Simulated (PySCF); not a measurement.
# CH11NSi3: NMR shifts, electronic excitations and K edges in gas and solvents, part 2 of 2

PySCF 2.14.0. Atoms count from 0.

### Step 8. Core excitations: BHandHLYP/def2-SVPD+aug-pcX-1+pcseg-1

What the job is given:

```
{"job": {"kind": "xas", "xc": "BHandHLYP", "basis": {"default": "aug-pcX-1", "H": "pcseg-1", "Si": "def2-SVPD"}}, "charge": 0, "multiplicity": 1}
N      0.525334    -1.662196    -0.797103
Si     0.468104    -0.601252     0.584533
Si     1.800624     1.259407     0.063674
C     -1.327975    -0.093206     0.830873
Si    -2.244753     0.163892    -0.796124
H     -0.007113    -2.526945    -0.779606
H      1.412548    -1.812669    -1.265346
H      0.982769    -1.198989     1.867150
H      2.034021     2.082067     1.293079
H      1.150129     2.128193    -0.966168
H      3.133920     0.827711    -0.466016
H     -1.369722     0.831699     1.431200
H     -1.858329    -0.865363     1.415045
H     -3.550476     0.853360    -0.544729
H     -1.450359     1.009812    -1.736716
H     -2.541301    -1.147423    -1.447270
```

Level: core-valence-separated TDA BHandHLYP/aug-pcX-1 H:pcseg-1 Si:def2-SVPD, K edges, non-relativistic, gas phase.

The log of the run:

```text
coarse grid: 13840 points
cycle   1  E = -967.5036318414  dE = -1.154e-01  |g| = 4.066e-01  |ddm| = 3.730e+00
cycle   2  E = -967.5156393515  dE = -1.201e-02  |g| = 3.739e-01  |ddm| = 7.421e-01
cycle   3  E = -967.5459653653  dE = -3.033e-02  |g| = 4.887e-02  |ddm| = 3.642e-01
cycle   4  E = -967.5465161586  dE = -5.508e-04  |g| = 1.667e-02  |ddm| = 6.853e-02
cycle   5  E = -967.5465800455  dE = -6.389e-05  |g| = 4.276e-03  |ddm| = 1.910e-02
cycle   6  E = -967.5465849687  dE = -4.923e-06  |g| = 6.609e-04  |ddm| = 6.476e-03
final grid: 117072 points
cycle   7  E = -967.6297874679  dE = -2.340e-05  |g| = 2.601e-03  |ddm| = 2.610e-02
cycle   8  E = -967.6297875039  dE = -3.592e-08  |g| = 2.669e-03  |ddm| = 6.886e-03
cycle   9  E = -967.6297891622  dE = -1.658e-06  |g| = 1.535e-04  |ddm| = 2.612e-03
cycle  10  E = -967.6297891674  dE = -5.207e-09  |g| = 1.056e-04  |ddm| = 4.187e-04
cycle  11  E = -967.6297891702  dE = -2.823e-09  |g| = 1.829e-05  |ddm| = 1.332e-04
cycle  12  E = -967.6297891703  dE = -1.110e-10  |g| = 7.087e-06  |ddm| = 4.271e-05
converged SCF energy = -967.6297891703

C K edge
   eV          f      from atoms
  284.882   0.00298   C3
  285.405   0.01937   C3
  285.545   0.01544   C3
  286.023   0.03183   C3
  286.161   0.02251   C3
  286.546   0.00107   C3
  286.591   0.00207   C3
  286.757   0.00448   C3

N K edge
   eV          f      from atoms
  398.856   0.00612   N0
  399.946   0.03196   N0
  400.271   0.02144   N0
  400.693   0.01689   N0
  401.004   0.01059   N0
  401.461   0.00040   N0
  401.553   0.00278   N0
  401.638   0.00408   N0
```

It took 21 s on 1 thread, shared host.

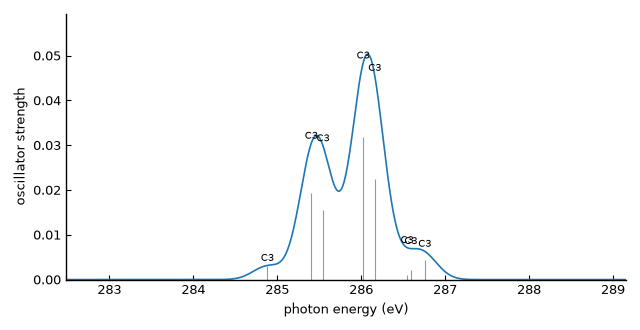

The C K edge. Lines are broadened to a width of 0.40 eV (Gaussian).

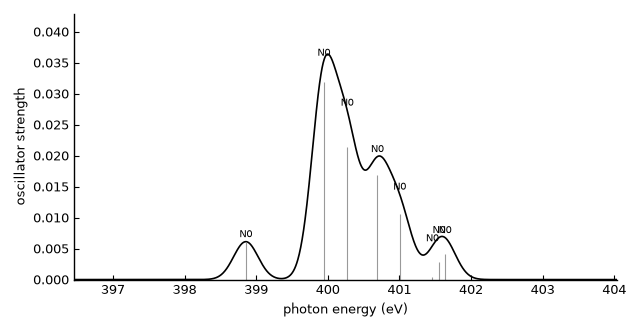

The N K edge. Lines are broadened to a width of 0.40 eV (Gaussian).

### Step 9. Run by run: NMR shifts

Shifts (ppm) of some atoms, chosen among heavy atoms and hydrogens apart, means over like atoms, with basis size and wall time:

```tsv
run	C3	H12	H5	N0	Si1	Si4	Si2	functions	time
PBE0/pcSseg-1 in acetone	-9.5	0.67	0.55	16.2	-23.2	-70.0	-109.3	161	26 s
PBE0/pcSseg-1 in cyclohexane	-9.8	0.53	0.29	15.5	-23.4	-70.3	-109.3	161	23 s
```

The continuum's effect on the ground state:

```tsv
solvent	ε	polarisation energy (Eh)	μ (D)
cyclohexane	2.02	-0.0022	1.72
acetone	20.49	-0.0058	1.98
```

### Step 10. Run by run: electronic excitations

Excitations and ground-state properties, with basis size and wall time:

```tsv
run	lowest singlet (eV)	brightest (eV)	f	gap (eV)	α (Å³)	μ (D)	functions	time
PBE0/def2-SVPD	6.02	7.27	0.065	7.40	15.86	1.43	200	36 s
PBE0/def2-SVPD in acetone	6.07	7.18	0.090	7.45	21.84	1.94	200	32 s
PBE0/def2-SVPD in cyclohexane	6.03	7.21	0.101	7.42	17.97	1.61	200	32 s
```

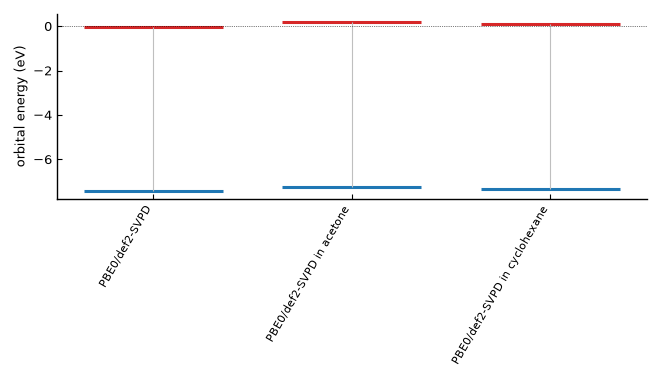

HOMO (blue) and LUMO (red) run by run.

The continuum's effect on the ground state:

```tsv
solvent	ε	polarisation energy (Eh)	μ (D)
cyclohexane	2.02	-0.0021	1.61
acetone	20.49	-0.0059	1.94
```

### Step 11. What came out

This closing draws on all 2 parts.

```
                                                                       quantity                                                  value
                                                                    point group                                                     C1
                                           rotational constants (main isotopes)                                   3.04, 1.34, 1.16 GHz
                                13C shifts against TMS (PBE0/pcSseg-1, acetone)                                               -9.5 ppm
1H shifts against TMS (PBE0/pcSseg-1, acetone, means over atoms taken as alike)                5.30, 3.92, 3.33, 0.67, 0.55, -0.04 ppm
                                15N shifts against NH3 (PBE0/pcSseg-1, acetone)                                               16.2 ppm
                               29Si shifts against TMS (PBE0/pcSseg-1, acetone)                               -23.2, -70.0, -109.3 ppm
                                                lowest singlet (PBE0/def2-SVPD)                            6.02 eV (206 nm), f = 0.006
                                       brightest single state of those computed                            state 6, 7.27 eV, f = 0.065
                                                                       C K edge  first line 284.88 eV, strongest 286.02 eV (f = 0.032)
                                                                       N K edge  first line 398.86 eV, strongest 399.95 eV (f = 0.032)
                                                       range of the shift of N0                                       15.5 to 16.2 ppm
                                                    range of the lowest singlet                                        6.02 to 6.07 eV
```

What this shows: The optimisation took 11 steps and gained 0.158 eV; among the close pairs (by a distance rule), Si1–Si2 changed most, from 2.304 to 2.347 Å. At PBE0/pcSseg-1: Shielding is most anisotropic at Si1 (span 87 ppm, paramagnetic term -505 ppm). The lowest singlet, at 6.02 eV, is HOMO→LUMO 0.96 and is weak; of the 6 states computed, the strongest absorption comes from state 6 at 7.27 eV (the last computed, so partners may be missing). At the C edge the strongest single line lifts a 1s electron of C3 into several orbitals, led by LUMO+6 (weight 0.22), 1.1 eV above the first line. At the N edge the strongest single line lifts a 1s electron of N0 into several orbitals, led by LUMO+3 (weight 0.14), 1.1 eV above the first line. Absolute edge energies from this method are off by several eV; spacings are better. Across the 2 runs the shift of N0 moves most, between 15.5 (PBE0/pcSseg-1 in cyclohexane) and 16.2 ppm (PBE0/pcSseg-1 in acetone). The continuum holds electrostatics alone: no hydrogen bonds to the solvent, and the gas-phase geometry is kept. The lowest singlet runs from 6.02 eV (PBE0/def2-SVPD) to 6.07 eV (PBE0/def2-SVPD in acetone), while the orbital gap spans 7.40 to 7.45 eV. The lowest state need not be the same one in every run.
